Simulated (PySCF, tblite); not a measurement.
# C3H4N2O: Lewis adducts, NMR shifts

Aim: compute the Lewis adducts, NMR shifts of C3H4N2O (`N#CCC(N)=O`).

Computed with tblite 0.8.0 and PySCF 2.14.0 and routines of our own; the level stands in each step. Atoms count from 0.

### 1 The system as given

10 atoms, charge 0, multiplicity 1; geometry from: start built from the parent or by distance geometry.

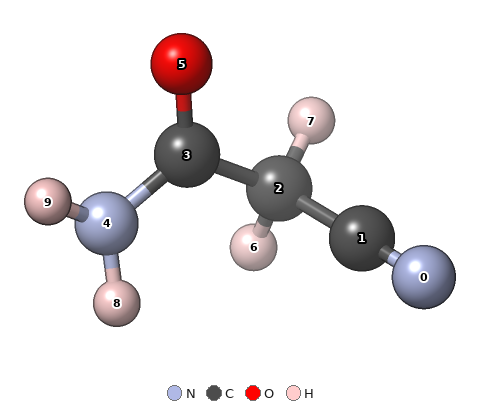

The starting geometry (nitrogen light blue, carbon dark grey, oxygen red, hydrogen pink).

### 2 Relaxing the molecule with GFN2-xTB

What the job is given:

```
{"job": {"kind": "relax", "xc": "GFN2-xTB", "basis": "xTB"}, "charge": 0, "multiplicity": 1}
N     -2.582400     1.018600    -0.189600
C     -1.727900     0.279300    -0.249600
C     -0.586400    -0.676000    -0.332500
C      0.520100    -0.228800     0.549500
N      1.468000     0.565900     0.026300
O      0.608200    -0.604200     1.730100
H     -0.241600    -0.716400    -1.379300
H     -0.900100    -1.671300    -0.046800
H      1.296900     1.117400    -0.812900
H      2.163000     0.924900     0.659700
```

Command:

```console
OMP_NUM_THREADS=1 python redox_run.py task.json out
```

The driver reads the jobs from task.json and runs them one after another.

What it wrote:

```text
step      E/eV     max force
  0    -498.67927    3.413
  1    -498.62302    5.095
  2    -498.79833    1.707
  3    -498.78858    1.760
  4    -498.81522    0.271
  5    -498.81862    0.187
  6    -498.82565    0.248
  7    -498.82778    0.180
  8    -498.82951    0.131
  9    -498.83136    0.207
 10    -498.83327    0.180
 11    -498.83464    0.126
 12    -498.83578    0.108
 13    -498.83702    0.124
 14    -498.83815    0.140
 15    -498.83890    0.086
 16    -498.83943    0.079
 17    -498.84002    0.100
 18    -498.84070    0.118
 19    -498.84132    0.101
 20    -498.84177    0.075
 21    -498.84215    0.093
 22    -498.84263    0.115
 23    -498.84323    0.101
 24    -498.84388    0.084
 25    -498.84457    0.089
 26    -498.84535    0.117
 27    -498.84619    0.138
 28    -498.84698    0.102
 29    -498.84774    0.087
 30    -498.84867    0.143
 31    -498.84997    0.185
 32    -498.85150    0.164
 33    -498.85295    0.116
 34    -498.85437    0.118
 35    -498.85590    0.153
 36    -498.85748    0.175
 37    -498.85894    0.160
 38    -498.86007    0.116
 39    -498.86090    0.114
 40    -498.86132    0.356
 41    -498.86237    0.142
 42    -498.86344    0.077
 43    -498.86476    0.202
 44    -498.86650    0.205
 45    -498.86845    0.279
 46    -498.87007    0.222
 47    -498.87131    0.163
 48    -498.87276    0.099
 49    -498.87420    0.098
 50    -498.87560    0.115
 51    -498.87742    0.117
 52    -498.87939    0.109
 53    -498.88066    0.142
 54    -498.88080    0.202
 55    -498.88150    0.147
 56    -498.88202    0.067
 57    -498.88252    0.083
 58    -498.88406    0.234
 59    -498.88479    0.195
 60    -498.88565    0.112
 61    -498.88668    0.102
 62    -498.88778    0.091
 63    -498.88881    0.113
 64    -498.88976    0.114
 65    -498.89002    0.216
 66    -498.89086    0.114
 67    -498.89119    0.062
 68    -498.89143    0.074
 69    -498.89171    0.108
 70    -498.89194    0.100
 71    -498.89217    0.076
 72    -498.89225    0.044
 73    -498.89228    0.039
 74    -498.89230    0.019
 75    -498.89234    0.018
 76    -498.89239    0.029
 77    -498.89246    0.035
 78    -498.89253    0.052
 79    -498.89258    0.020
 80    -498.89260    0.018
 81    -498.89261    0.011
 82    -498.89261    0.005
```

Step by step: (not every step is listed) (the energy doesn't fall at every step)

```tsv
step	energy from step 0 (eV)	largest force (eV/Å)
0	0.0000	3.4133
1	0.0562	5.0950
2	-0.1191	1.7070
3	-0.1093	1.7601
4	-0.1360	0.2714
5	-0.1394	0.1873
6	-0.1464	0.2481
7	-0.1485	0.1797
8	-0.1502	0.1309
14	-0.1589	0.1403
20	-0.1625	0.0747
26	-0.1661	0.1169
32	-0.1722	0.1644
38	-0.1808	0.1159
44	-0.1872	0.2048
50	-0.1963	0.1151
56	-0.2028	0.0670
62	-0.2085	0.0913
68	-0.2122	0.0739
74	-0.2130	0.0190
77	-0.2132	0.0354
78	-0.2133	0.0518
79	-0.2133	0.0199
80	-0.2133	0.0178
81	-0.2133	0.0106
82	-0.2133	0.0052
```

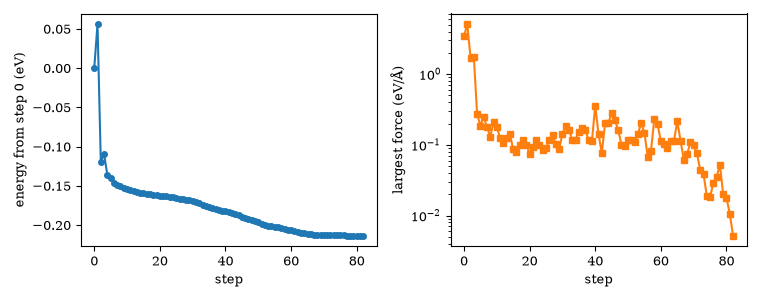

Energy and force, step by step.

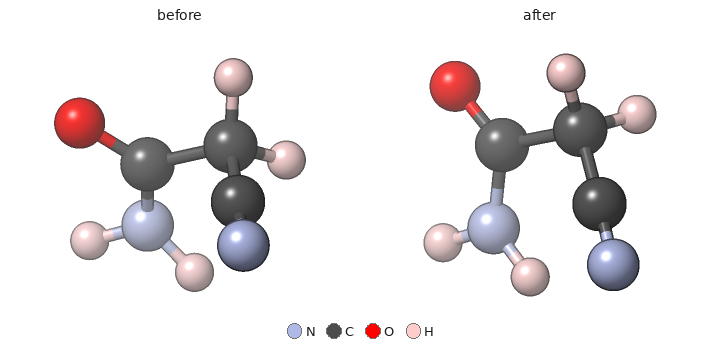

Before and after, at one scale.

Distances of close pairs at the start and the end, largest changes first:

```tsv
bond	before (Å)	after (Å)	change (Å)
C1–C2	1.491	1.434	-0.056
C2–C3	1.484	1.540	+0.056
C3–O5	1.242	1.205	-0.037
N4–H8	1.019	1.006	-0.013
N0–C1	1.132	1.144	+0.013
C2–H7	1.082	1.093	+0.011
C2–H6	1.103	1.095	-0.008
C3–N4	1.343	1.348	+0.005
```

The final coordinates are the input of the step that follows.

### 3 Infrared spectrum with GFN2-xTB

What the job is given:

```
{"job": {"kind": "ir", "xc": "GFN2-xTB", "basis": "xTB"}, "charge": 0, "multiplicity": 1}
N     -2.069322     1.319618    -0.725418
C     -1.449333     0.381179    -0.516133
C     -0.629941    -0.764172    -0.243763
C      0.665214    -0.404897     0.507161
N      1.168005     0.807133     0.199907
O      1.192666    -1.176459     1.267441
H     -0.348113    -1.241052    -1.187738
H     -1.184685    -1.490560     0.354994
H      0.668848     1.466724    -0.372165
H      2.004428     1.111794     0.670659
```

What it wrote:

```text
mode    cm-1     km/mol
  1      33.6     23.64
  2     155.9     15.74
  3     365.3      7.02
  4     376.6     98.31
  5     387.8    107.71
  6     481.1     31.15
  7     505.5     32.44
  8     552.8     15.15
  9     618.9     22.35
 10     858.5     13.82
 11     895.6     25.59
 12    1008.9      6.19
 13    1042.1     21.14
 14    1088.1      2.52
 15    1236.4    132.84
 16    1286.8    116.84
 17    1391.1     24.39
 18    1453.8    120.97
 19    1789.9    612.36
 20    2404.3    222.75
 21    2953.6      1.56
 22    2987.0      0.78
 23    3463.2     20.47
 24    3530.3     15.44
ZPE 184.625  H(298)-E 203.863  G(298)-E 106.213 kJ/mol  S 327.52 J/(mol K)
```

The strongest bands and the atoms that carry them (share of the mass-weighted mode):

```tsv
cm⁻¹	km/mol	atoms
377	98.3	C1 32 %, H8 27 %, N4 13 %, N0 10 %
388	107.7	H8 43 %, N4 18 %, C1 14 %
506	32.4	O5 29 %, H9 26 %, C3 13 %, C2 10 %
1236	132.8	C2 38 %, H7 27 %, H6 15 %
1287	116.8	C3 46 %, H9 16 %, N4 11 %
1454	121.0	H8 39 %, H9 31 %, N4 20 %
1790	612.4	C3 64 %, O5 33 %
2404	222.8	C1 60 %, N0 39 %
```

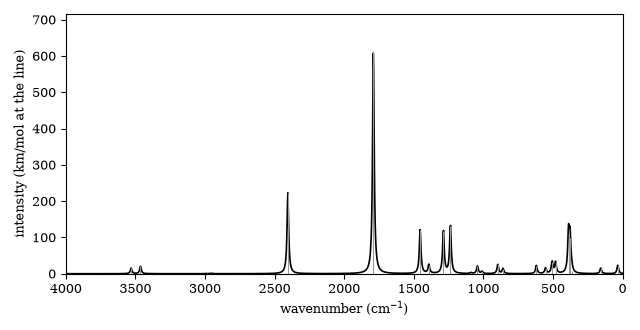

The infrared spectrum from these modes, unscaled. Lines are broadened to a width of 14 cm⁻¹ (Lorentzian).

### 4 Geometry optimisation at PBE0-D3(BJ)/ma-def2-SVP

The job, as its differences from that of step 3:

```diff
@@ -1,2 +1,2 @@
-{"job": {"kind": "ir", "xc": "GFN2-xTB", "basis": "xTB"}, "charge": 0, "multiplicity": 1}
+{"job": {"xc": "PBE0", "basis": "ma-def2-SVP", "d3": "d3bj", "grid": 1, "kind": "geom"}, "charge": 0, "multiplicity": 1}
 N     -2.069322     1.319618    -0.725418
```

What it wrote:

```text
step   0  E = -300.90915164  max force = 0.028421
step   1  E = -300.91107480  max force = 0.001993
step   2  E = -300.91141557  max force = 0.004048
step   3  E = -300.91155988  max force = 0.001875
step   4  E = -300.91165987  max force = 0.000848
step   5  E = -300.91165560  max force = 0.000895
step   6  E = -300.91166822  max force = 0.000224
optimisation converged
```

Run time: 33 s. Hardware: 1 thread of Arm Neoverse V1, shared host.

Along the way:

```tsv
step	energy from step 0 (eV)	largest force component (eV/Å)
0	0.0000	1.4615
1	-0.0523	0.1025
2	-0.0616	0.2082
3	-0.0655	0.0964
4	-0.0683	0.0436
5	-0.0681	0.0460
6	-0.0685	0.0115
```

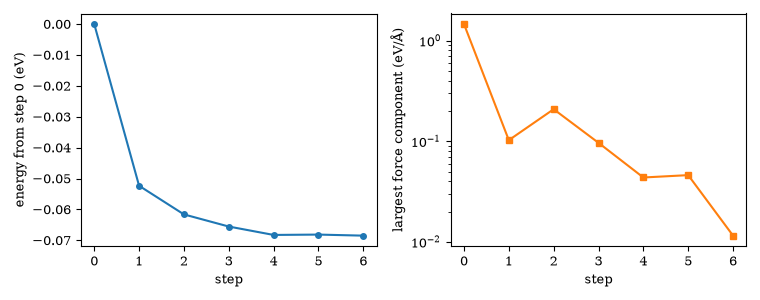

Energy and force, step by step.

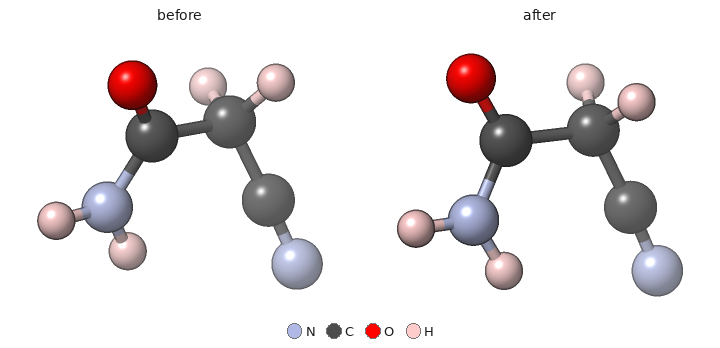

Before and after, at one scale.

Distances of close pairs at the start and the end, largest changes first:

```tsv
bond	before (Å)	after (Å)	change (Å)
C1–C2	1.434	1.452	+0.018
N0–C1	1.144	1.158	+0.013
C2–H7	1.093	1.101	+0.008
C2–H6	1.095	1.101	+0.006
C3–O5	1.205	1.211	+0.006
N4–H8	1.006	1.012	+0.006
N4–H9	1.007	1.012	+0.005
C2–C3	1.540	1.536	-0.003
```

The final coordinates are the input of the step that follows.

```tsv
at the end point	value
point group (found at 0.08 Å tolerance)	Cs
rotational constants (GHz, main isotopes)	9.309, 2.377, 1.916
dipole moment (D)	0.80
```

### 5 Harmonic vibrations (C₃H₄N₂O): PBE0-D3(BJ)/ma-def2-SVP

What the job is given:

```
{"job": {"xc": "PBE0", "basis": "ma-def2-SVP", "d3": "d3bj", "grid": 2, "kind": "hessian"}, "charge": 0, "multiplicity": 1}
N     -2.064756     1.314787    -0.889687
C     -1.462063     0.375398    -0.582793
C     -0.648657    -0.758968    -0.181474
C      0.768613    -0.429269     0.310813
N      1.108736     0.876970     0.337394
O      1.501351    -1.332378     0.647891
H     -0.543739    -1.459984    -1.023742
H     -1.152025    -1.311294     0.627124
H      0.476840     1.611370     0.046276
H      2.036807     1.121109     0.658567
```

What it wrote:

```text
coarse grid: 8952 points
cycle   1  E = -300.7083638314  dE =  9.410e-01  |g| = 8.655e-01  |ddm| = 4.442e+00
cycle   2  E = -300.0038481139  dE =  7.045e-01  |g| = 2.044e+00  |ddm| = 5.448e+00
cycle   3  E = -300.8655356174  dE = -8.617e-01  |g| = 1.466e-01  |ddm| = 4.380e+00
cycle   4  E = -300.8688681673  dE = -3.333e-03  |g| = 8.448e-02  |ddm| = 2.260e-01
cycle   5  E = -300.8703266417  dE = -1.458e-03  |g| = 1.513e-02  |ddm| = 9.626e-02
cycle   6  E = -300.8703816044  dE = -5.496e-05  |g| = 3.387e-03  |ddm| = 2.488e-02
cycle   7  E = -300.8703837747  dE = -2.170e-06  |g| = 1.374e-03  |ddm| = 7.436e-03
final grid: 88304 points
cycle   8  E = -300.9116470868  dE = -7.777e-06  |g| = 1.033e-02  |ddm| = 4.316e-02
cycle   9  E = -300.9115800720  dE =  6.701e-05  |g| = 2.104e-02  |ddm| = 3.775e-02
cycle  10  E = -300.9116684063  dE = -8.833e-05  |g| = 1.790e-03  |ddm| = 2.834e-02
cycle  11  E = -300.9116690377  dE = -6.314e-07  |g| = 5.308e-04  |ddm| = 2.080e-03
cycle  12  E = -300.9116690964  dE = -5.873e-08  |g| = 1.528e-04  |ddm| = 6.600e-04
cycle  13  E = -300.9116691015  dE = -5.092e-09  |g| = 3.456e-05  |ddm| = 2.161e-04
cycle  14  E = -300.9116691018  dE = -2.553e-10  |g| = 1.151e-05  |ddm| = 6.061e-05
cycle  15  E = -300.9116691018  dE = -2.524e-11  |g| = 3.552e-06  |ddm| = 2.082e-05
converged SCF energy = -300.9116691018

mode    cm-1
  1      55.7
  2     159.9
  3     360.5
  4     403.3
  5     408.9
  6     508.0
  7     510.2
  8     592.8
  9     674.9
 10     869.9
 11     939.2
 12     994.8
 13    1104.0
 14    1204.2
 15    1294.0
 16    1376.6
 17    1411.4
 18    1608.4
 19    1850.1
 20    2402.7
 21    3099.1
 22    3158.4
 23    3617.8
 24    3755.6
ZPE 193.558  H(298)-E 212.255  G(298)-E 115.759 kJ/mol  S 323.65 J/(mol K)
```

Run time: 3.2 min. Hardware: 1 thread of Arm Neoverse V1, shared host; peak memory 1.8 GiB.

Zero-point energy 193.56 kJ/mol (xTB gave 184.62).

### 6 Geometry optimisation at PBE0-D3(BJ)/ma-def2-SVP

This step treats HO−, `[OH-]`.

What the job is given:

```
{"job": {"xc": "PBE0", "basis": "ma-def2-SVP", "d3": "d3bj", "grid": 1, "kind": "geom"}, "charge": -1, "multiplicity": 1}
O      0.492069    -0.005908    -0.005534
H     -0.486556     0.008444    -0.022764
```

What it wrote:

```text
step   0  E = -75.65555322  max force = 0.013210
step   1  E = -75.65573539  max force = 0.001255
step   2  E = -75.65573891  max force = 0.000104
optimisation converged
```

Wall time 0.33 s (1 thread of Arm Neoverse V1, shared host).

The steps of the relaxation:

```tsv
step	energy from step 0 (eV)	largest force component (eV/Å)
0	0.0000	0.6793
1	-0.0050	0.0645
2	-0.0051	0.0053
```

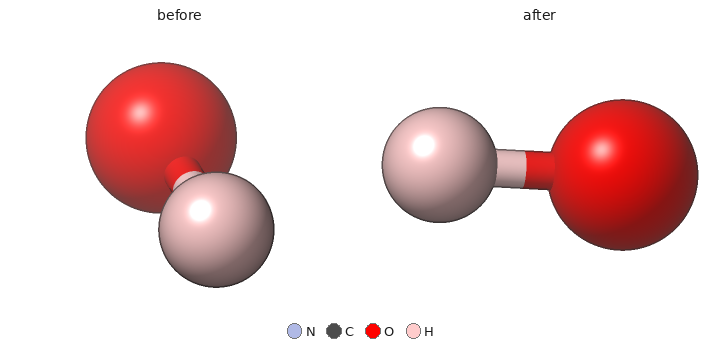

The geometry before (left) and after (right).

The bond:

```tsv
bond	before (Å)	after (Å)	change (Å)
O0–H1	0.979	0.965	-0.014
```

The next job starts from the end point, and lists it.

```tsv
at the end point	value
point group (found at 0.08 Å tolerance)	Cinfv
rotational constants (GHz, main isotopes)	572.4, 572.4
```

### 7 Harmonic vibrations (HO−): PBE0-D3(BJ)/ma-def2-SVP

What the job is given:

```
{"job": {"xc": "PBE0", "basis": "ma-def2-SVP", "d3": "d3bj", "grid": 2, "kind": "hessian"}, "charge": -1, "multiplicity": 1}
O     -0.080164    -0.301277     0.352455
H      0.085667     0.303806    -0.380751
```

What it wrote:

```text
coarse grid: 1712 points
cycle   1  E = -75.4321863696  dE =  1.836e-02  |g| = 9.497e-01  |ddm| = 1.085e+00
cycle   2  E = -74.3598602102  dE =  1.072e+00  |g| = 2.290e+00  |ddm| = 2.788e+00
cycle   3  E = -75.6387766820  dE = -1.279e+00  |g| = 7.132e-02  |ddm| = 2.139e+00
cycle   4  E = -75.6403299250  dE = -1.553e-03  |g| = 1.482e-02  |ddm| = 8.976e-02
cycle   5  E = -75.6403685805  dE = -3.866e-05  |g| = 3.336e-03  |ddm| = 1.491e-02
cycle   6  E = -75.6403705754  dE = -1.995e-06  |g| = 6.823e-04  |ddm| = 1.775e-03
final grid: 16584 points
cycle   7  E = -75.6557259162  dE =  1.002e-06  |g| = 6.534e-03  |ddm| = 8.235e-03
cycle   8  E = -75.6556997314  dE =  2.618e-05  |g| = 1.316e-02  |ddm| = 1.335e-02
cycle   9  E = -75.6557344502  dE = -3.472e-05  |g| = 6.686e-05  |ddm| = 9.132e-03
cycle  10  E = -75.6557344514  dE = -1.224e-09  |g| = 1.914e-05  |ddm| = 9.229e-05
cycle  11  E = -75.6557344515  dE = -8.288e-11  |g| = 1.696e-06  |ddm| = 2.461e-05
converged SCF energy = -75.6557344515

mode    cm-1
  1    3835.8
ZPE 22.943  H(298)-E 31.619  G(298)-E -19.762 kJ/mol  S 172.33 J/(mol K)
```

Run time: 0.72 s. Hardware: 1 thread of Arm Neoverse V1, shared host.

Zero-point energy 22.94 kJ/mol (xTB gave 20.32).

### 8 Single point (C₃H₄N₂O): wB97X-D3(BJ)/ma-def2-TZVP

Geometry: PBE0-D3(BJ)/ma-def2-SVP.

What the job is given:

```
{"job": {"kind": "sp", "xc": "wB97X", "basis": "ma-def2-TZVP", "d3": "d3bj", "grid": 2}, "charge": 0, "multiplicity": 1}
N     -2.064756     1.314787    -0.889687
C     -1.462063     0.375398    -0.582793
C     -0.648657    -0.758968    -0.181474
C      0.768613    -0.429269     0.310813
N      1.108736     0.876970     0.337394
O      1.501351    -1.332378     0.647891
H     -0.543739    -1.459984    -1.023742
H     -1.152025    -1.311294     0.627124
H      0.476840     1.611370     0.046276
H      2.036807     1.121109     0.658567
```

What it wrote:

```text
coarse grid: 8952 points
cycle   1  E = -301.4672779201  dE =  1.139e+00  |g| = 1.006e+00  |ddm| = 2.566e+00
cycle   2  E = -301.2229613795  dE =  2.443e-01  |g| = 1.595e+00  |ddm| = 2.266e+00
cycle   3  E = -301.6850760700  dE = -4.621e-01  |g| = 7.266e-02  |ddm| = 1.285e+00
cycle   4  E = -301.6859517606  dE = -8.757e-04  |g| = 5.045e-02  |ddm| = 1.105e-01
cycle   5  E = -301.6864635328  dE = -5.118e-04  |g| = 9.446e-03  |ddm| = 4.094e-02
cycle   6  E = -301.6864960328  dE = -3.250e-05  |g| = 3.892e-03  |ddm| = 1.914e-02
cycle   7  E = -301.6865004163  dE = -4.383e-06  |g| = 2.380e-03  |ddm| = 7.502e-03
final grid: 88304 points
cycle   8  E = -301.6726337801  dE = -3.900e-05  |g| = 6.736e-03  |ddm| = 8.147e-02
cycle   9  E = -301.6726286413  dE =  5.139e-06  |g| = 8.914e-03  |ddm| = 1.107e-02
cycle  10  E = -301.6726419830  dE = -1.334e-05  |g| = 3.876e-04  |ddm| = 6.578e-03
cycle  11  E = -301.6726420416  dE = -5.856e-08  |g| = 2.329e-04  |ddm| = 8.143e-04
cycle  12  E = -301.6726420575  dE = -1.590e-08  |g| = 7.915e-05  |ddm| = 3.782e-04
cycle  13  E = -301.6726420597  dE = -2.201e-09  |g| = 4.632e-05  |ddm| = 2.340e-04
converged SCF energy = -301.6726420597
```

Run time: 13 s. Hardware: 1 thread of Arm Neoverse V1, shared host; peak memory 0.98 GiB.

### 9 Geometry optimisation with GFN2-xTB

This step treats C3H5N2O−, `N#CC[C@@H](N)[O-]`.

What the job is given:

```
{"job": {"kind": "relax", "xc": "GFN2-xTB", "basis": "xTB"}, "charge": -1, "multiplicity": 1}
N     -2.048500     1.308700    -0.895000
C     -1.472800     0.384100    -0.605800
C     -0.631200    -0.766600    -0.178300
C      0.766100    -0.414600     0.290200
N      1.105500     0.873100     0.348700
O      1.490400    -1.334100     0.639100
H     -0.543300    -1.454200    -1.034700
H     -1.140600    -1.302300     0.632100
H      0.485800     1.604500     0.045000
H      2.027400     1.118400     0.663900
H      1.161900    -0.467900    -0.722800
```

What it wrote:

```text
step      E/eV     max force
  0    -513.70624    9.983
  1    -515.21267   11.363
  2    -516.26246    7.612
  3    -516.94095    1.889
  4    -517.18517    1.749
  5    -517.31520    1.296
  6    -517.39435    0.558
  7    -517.41409    0.435
  8    -517.42910    0.359
  9    -517.44665    0.473
 10    -517.46230    0.547
 11    -517.47714    0.406
 12    -517.48419    0.213
 13    -517.48776    0.184
 14    -517.49081    0.221
 15    -517.49544    0.339
 16    -517.50206    0.358
 17    -517.50827    0.209
 18    -517.51232    0.193
 19    -517.51593    0.198
 20    -517.51979    0.266
 21    -517.52339    0.213
 22    -517.52662    0.181
 23    -517.52970    0.187
 24    -517.53370    0.255
 25    -517.53995    0.342
 26    -517.54759    0.286
 27    -517.55427    0.209
 28    -517.55951    0.178
 29    -517.56343    0.215
 30    -517.56680    0.188
 31    -517.56992    0.217
 32    -517.57236    0.187
 33    -517.57516    0.189
 34    -517.57916    0.205
 35    -517.58257    0.127
 36    -517.58472    0.099
 37    -517.58560    0.120
 38    -517.58614    0.074
 39    -517.58680    0.090
 40    -517.58788    0.171
 41    -517.58899    0.135
 42    -517.59023    0.137
 43    -517.59159    0.147
 44    -517.59320    0.173
 45    -517.59478    0.187
 46    -517.59612    0.091
 47    -517.59668    0.073
 48    -517.59695    0.091
 49    -517.59715    0.059
 50    -517.59732    0.030
 51    -517.59743    0.028
 52    -517.59752    0.035
 53    -517.59761    0.041
 54    -517.59770    0.030
 55    -517.59776    0.020
 56    -517.59779    0.016
 57    -517.59781    0.017
 58    -517.59785    0.018
 59    -517.59790    0.023
 60    -517.59797    0.033
 61    -517.59807    0.035
 62    -517.59818    0.033
 63    -517.59833    0.045
 64    -517.59854    0.050
 65    -517.59881    0.044
 66    -517.59908    0.043
 67    -517.59927    0.031
 68    -517.59937    0.025
 69    -517.59944    0.021
 70    -517.59950    0.018
 71    -517.59955    0.021
 72    -517.59958    0.018
 73    -517.59961    0.015
 74    -517.59963    0.011
 75    -517.59965    0.006
```

Along the way: (not every step is listed)

```tsv
step	energy from step 0 (eV)	largest force (eV/Å)
0	0.0000	9.9829
1	-1.5064	11.3629
2	-2.5562	7.6121
3	-3.2347	1.8886
4	-3.4789	1.7493
5	-3.6090	1.2960
6	-3.6881	0.5583
7	-3.7079	0.4346
8	-3.7229	0.3594
14	-3.7846	0.2212
20	-3.8135	0.2657
26	-3.8414	0.2863
32	-3.8661	0.1873
38	-3.8799	0.0745
44	-3.8870	0.1727
50	-3.8911	0.0305
56	-3.8916	0.0159
62	-3.8919	0.0331
68	-3.8931	0.0249
70	-3.8933	0.0181
71	-3.8933	0.0208
72	-3.8933	0.0183
73	-3.8934	0.0154
74	-3.8934	0.0110
75	-3.8934	0.0057
```

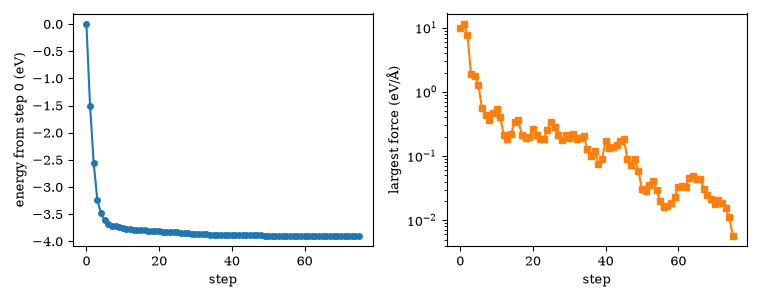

Energy and force, step by step.

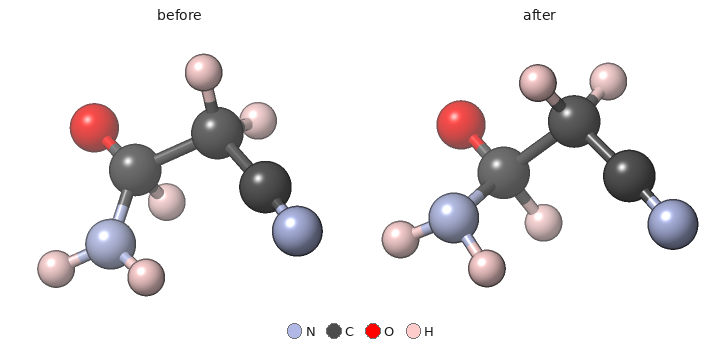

Before and after, at one scale.

Distances of close pairs at the start and the end, largest changes first:

```tsv
bond	before (Å)	after (Å)	change (Å)
C3–N4	1.333	1.503	+0.170
C2–C3	1.515	1.650	+0.135
C1–C2	1.488	1.407	-0.081
C3–H10	1.089	1.154	+0.065
C3–O5	1.221	1.270	+0.048
N0–C1	1.127	1.156	+0.029
N4–H8	1.006	1.017	+0.012
N4–H9	1.005	1.016	+0.011
```

The end geometry stands in the next job.

[end of part 1 of 4]
